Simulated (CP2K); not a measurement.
**C3H8BS− (SMILES C=C[BH2-]SC) at GFN1-xTB**

Aim: the energy difference between two shapes of C3H8BS− at GFN1-xTB, from 2 runs. 

The calculation is run with CP2K 2026.2.

1 further run of the same task is left out (set aside as unsound or not needed).

**1. The structure to begin with**

The species is C3H8BS− (13 atoms), meant as a singlet with charge -1. As SMILES, `C=C[BH2-]SC`. The shape is that of a GFN2-xTB optimisation. This is one conformer, not always the lowest.

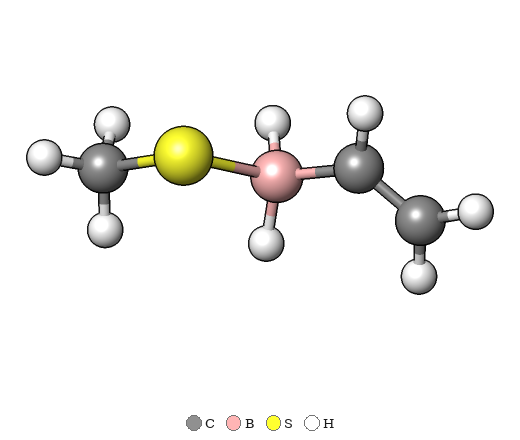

The structure, seen from a chosen angle (carbon grey, boron pink, sulfur yellow, hydrogen white).

**2. Energy and forces at GFN1-xTB**

molecule.xyz reads:

```xyz
13

C     -1.231970     2.248240     0.945520
C     -1.054340     0.936060     0.938070
B     -0.348700     0.073770    -0.207090
S      0.967940    -1.120810     0.665480
C      1.561830    -1.940900    -0.842650
H     -0.872390     2.867690     0.134730
H     -1.738330     2.788780     1.743350
H     -1.445030     0.387030     1.795720
H      0.268420     0.735000    -1.007660
H     -1.142190    -0.669930    -0.745060
H      2.002400    -1.199610    -1.508050
H      0.724540    -2.422210    -1.345910
H      2.307830    -2.683120    -0.566440
```

mol.inp reads:

```
&FORCE_EVAL
    METHOD Quickstep
    &DFT
        CHARGE -1
        &QS
            METHOD XTB
            EPS_DEFAULT 1.0E-10
            &XTB
                GFN_TYPE TBLITE
                &TBLITE
                    METHOD GFN1
                &END TBLITE
                CHECK_ATOMIC_CHARGES F
            &END XTB
        &END QS
        # no periodic images
        &POISSON
            PERIODIC NONE
            POISSON_SOLVER ANALYTIC
        &END POISSON
        # self-consistent field
        &SCF
            SCF_GUESS ATOMIC
            EPS_SCF 1.0E-06
            MAX_SCF 150
            ADDED_MOS 8
            &DIAGONALIZATION
                ALGORITHM STANDARD
            &END DIAGONALIZATION
            &MIXING
                METHOD DIRECT_P_MIXING
                ALPHA 0.4
            &END MIXING
            &SMEAR ON
                METHOD FERMI_DIRAC
                ELECTRONIC_TEMPERATURE [K] 300
            &END SMEAR
        &END SCF
        &PRINT
            &MOMENTS
                PERIODIC F
                REFERENCE COM
                MAX_MOMENT 1
            &END MOMENTS
            &MO ON
                ENERGIES T
                OCCUPATION_NUMBERS T
                NDIGITS 6
                &EACH
                    QS_SCF 0
                &END EACH
                ADD_LAST NUMERIC
            &END MO
            &HIRSHFELD OFF
            &END HIRSHFELD
        &END PRINT
    &END DFT
    # atoms, cell and kinds
    &SUBSYS
        &CELL
            ABC 20 21.6 19.3
            PERIODIC NONE
        &END CELL
        &TOPOLOGY
            COORD_FILE_NAME molecule.xyz
            COORD_FILE_FORMAT XYZ
            &CENTER_COORDINATES
            &END CENTER_COORDINATES
        &END TOPOLOGY
    &END SUBSYS
    &PRINT
        &FORCES ON
        &END FORCES
    &END PRINT
&END FORCE_EVAL
&GLOBAL
    PROJECT mol
    RUN_TYPE ENERGY_FORCE
    PRINT_LEVEL MEDIUM
&END GLOBAL
```

Started as:

```sh
$ OMP_NUM_THREADS=1 cp2k.psmp -i mol.inp -o mol.out
```

The log of the run:

```text
CP2K| version string:                                       CP2K version 2026.2
[...]
 GLOBAL| Method name                                                        CP2K
[...]
 GLOBAL| Run type                                                   ENERGY_FORCE
[...]
                             - Atoms:                                         13
[...]
                             - Spherical basis functions:                     41
[...]
 Number of electrons:                                                         30
[...]
  *** SCF run converged in    12 steps ***
[...]
  Fermi energy:                                                -0.07262899906486
[...]
 TB_DIPOLE| Moment [Debye]          1.38576810      -1.36387616       0.85426427
 TB_DIPOLE| Derivative [a.u.]       0.00000000       0.00000000       0.00000000
[...]
 ENERGY| Total FORCE_EVAL ( QS ) energy [hartree]            -15.944749625481670
 FORCES| Atomic forces [hartree/bohr]
 FORCES|   Atom     x               y               z               |f|
 FORCES|      1 -6.93390136E-04  6.59244103E-03  1.91210183E-04   6.63156316E-03
 FORCES|      2  1.29644177E-03 -8.54461615E-03  4.08528988E-05   8.64250515E-03
 FORCES|      3  7.88048880E-03 -6.90548189E-03  4.94433369E-03   1.15859492E-02
 FORCES|      4 -1.11268870E-03  2.33599657E-03  6.74767642E-03   7.22676229E-03
 FORCES|      5 -3.52831549E-03  3.86951993E-03  2.36936712E-03   5.74770348E-03
 FORCES|      6  6.84826538E-04  3.03646240E-03 -2.06895109E-03   3.73759948E-03
 FORCES|      7 -4.22968618E-04  2.53380515E-04  3.25738498E-04   5.90939681E-04
 FORCES|      8 -1.04642974E-03 -1.83922370E-03  1.82078137E-03   2.79159521E-03
 FORCES|      9 -2.19038605E-03  5.33298456E-03 -4.49245263E-03   7.30894288E-03
 FORCES|     10 -5.48441872E-03  1.77422640E-03 -3.08605158E-03   6.53838224E-03
 FORCES|     11  2.44616609E-03 -1.26607966E-03 -3.22858402E-03   4.24387100E-03
 FORCES|     12  7.64408623E-04 -3.08541450E-03 -3.12649428E-03   4.45859504E-03
 FORCES|     13  1.40626564E-03 -1.55419550E-03 -4.37426568E-04   2.14113257E-03
[...]
```

Wall time 0.87 s (1 thread of Intel Xeon 6975P-C (Granite Rapids), shared host); peak memory 0.19 GiB.

**3. The distorted shape**

molecule.xyz reads:

```xyz
13

C     -1.216252     2.286581     0.957537
C     -1.062246     0.918296     0.960401
B     -0.351888     0.066228    -0.202184
S      0.954864    -1.127002     0.656990
C      1.555206    -1.959938    -0.845994
H     -0.894282     2.848669     0.130116
H     -1.709622     2.821497     1.737123
H     -1.423031     0.362610     1.784045
H      0.289893     0.755380    -1.002176
H     -1.149585    -0.683897    -0.705488
H      1.991765    -1.216539    -1.518819
H      0.700582    -2.418163    -1.332898
H      2.308797    -2.658505    -0.559668
```

qs.inp reads:

```
&GLOBAL
   PROJECT qs
   RUN_TYPE ENERGY_FORCE
   PRINT_LEVEL MEDIUM
&END
&FORCE_EVAL
   METHOD QS
   &DFT
      CHARGE -1
      MULTIPLICITY 1
      &QS
         METHOD XTB
         EPS_DEFAULT 1.0E-10
         &XTB
            GFN_TYPE TBLITE
            &TBLITE
               METHOD GFN1
            &END
            CHECK_ATOMIC_CHARGES F
         &END
      &END
      &POISSON
         PERIODIC NONE
         POISSON_SOLVER ANALYTIC
      &END
      ! SCF settings
      &SCF
         SCF_GUESS ATOMIC
         EPS_SCF 1.0E-06
         MAX_SCF 150
         ADDED_MOS 8
         &DIAGONALIZATION
            ALGORITHM STANDARD
         &END
         &MIXING
            METHOD DIRECT_P_MIXING
            ALPHA 0.4
         &END
         &SMEAR ON
            METHOD FERMI_DIRAC
            ELECTRONIC_TEMPERATURE [K] 300
         &END
      &END
      &PRINT
         &MOMENTS
            PERIODIC F
            REFERENCE COM
            MAX_MOMENT 1
         &END
         &MO ON
            ENERGIES T
            OCCUPATION_NUMBERS T
            NDIGITS 6
            &EACH
               QS_SCF 0
            &END
            ADD_LAST NUMERIC
         &END
         &HIRSHFELD OFF
         &END
      &END
   &END
   &SUBSYS
      ! vacuum box
      &CELL
         ABC [angstrom] 20 21.5 19.3
         PERIODIC NONE
      &END
      &TOPOLOGY
         COORD_FILE_NAME molecule.xyz
         COORD_FILE_FORMAT XYZ
         &CENTER_COORDINATES
         &END
      &END
   &END
   ! extra output
   &PRINT
      &FORCES ON
      &END
   &END
&END
```

Started as:

```sh
$ OMP_NUM_THREADS=1 cp2k.psmp qs.inp > qs.out
```

The log of the run:

```text
CP2K| version string:                                       CP2K version 2026.2
[...]
 GLOBAL| Method name                                                        CP2K
[...]
 GLOBAL| Run type                                                   ENERGY_FORCE
[...]
                             - Atoms:                                         13
[...]
                             - Spherical basis functions:                     41
[...]
 Number of electrons:                                                         30
[...]
  *** SCF run converged in    12 steps ***
[...]
  Fermi energy:                                                -0.08478059670206
[...]
 TB_DIPOLE| Moment [Debye]          1.36936191      -1.52135757       0.84048194
 TB_DIPOLE| Derivative [a.u.]       0.00000000       0.00000000       0.00000000
[...]
 ENERGY| Total FORCE_EVAL ( QS ) energy [hartree]            -15.939179325182959
 FORCES| Atomic forces [hartree/bohr]
 FORCES|   Atom     x               y               z               |f|
 FORCES|      1  1.38514258E-03 -6.51098550E-02  7.42921257E-03   6.55469682E-02
 FORCES|      2  8.69771240E-03  5.05701359E-02 -2.26074063E-02   5.60721291E-02
 FORCES|      3  1.04922069E-02  2.97280138E-03  4.53400332E-03   1.18102133E-02
 FORCES|      4  2.84930115E-03  8.98250936E-04  9.91430247E-03   1.03546495E-02
 FORCES|      5 -1.09667986E-02  2.03918289E-02 -5.31837826E-04   2.31598836E-02
 FORCES|      6  8.42911737E-03  1.43725939E-02 -1.73417857E-02   2.40490957E-02
 FORCES|      7 -6.39695792E-03  6.71874407E-03  1.04123422E-02   1.39455893E-02
 FORCES|      8 -9.31257787E-03 -8.82776483E-03  2.01398387E-02   2.38802563E-02
 FORCES|      9 -9.33815199E-03 -1.14704277E-03  1.99221830E-04   9.41044521E-03
 FORCES|     10 -6.71802316E-03  1.80922444E-03 -7.76176714E-03   1.04235386E-02
 FORCES|     11  7.73852462E-04 -1.96681802E-03 -1.97942273E-03   2.89574430E-03
 FORCES|     12  1.92079894E-03 -7.32193201E-03 -4.54426890E-03   8.82896011E-03
 FORCES|     13  8.18437782E-03 -1.33601670E-02  2.13756744E-03   1.58128839E-02
[...]
```

Wall time 0.84 s (1 thread of Intel Xeon 6975P-C (Granite Rapids), shared host); peak memory 0.19 GiB.

**4. Results**

At GFN1-xTB:

```
                                 quantity         value
                first shape: total energy  -15.94475 Eh
                 first shape: HOMO energy      -4.37 eV
                 first shape: LUMO energy      -1.08 eV
               first shape: HOMO–LUMO gap       3.29 eV
    first shape: largest force on an atom    0.596 eV/Å
            distorted shape: total energy  -15.93918 Eh
             distorted shape: HOMO energy      -4.37 eV
             distorted shape: LUMO energy      -1.41 eV
           distorted shape: HOMO–LUMO gap       2.96 eV
distorted shape: largest force on an atom    3.371 eV/Å
   energy change with the atoms displaced      0.152 eV
```

What this shows: With the atoms displaced the energy rises by 0.15 eV (3.5 kcal/mol). The first shape isn't relaxed at this level, so the change isn't measured from a minimum. The largest force (first shape) is 0.60 eV/Å: the shape isn't a stationary point for this species at this level.
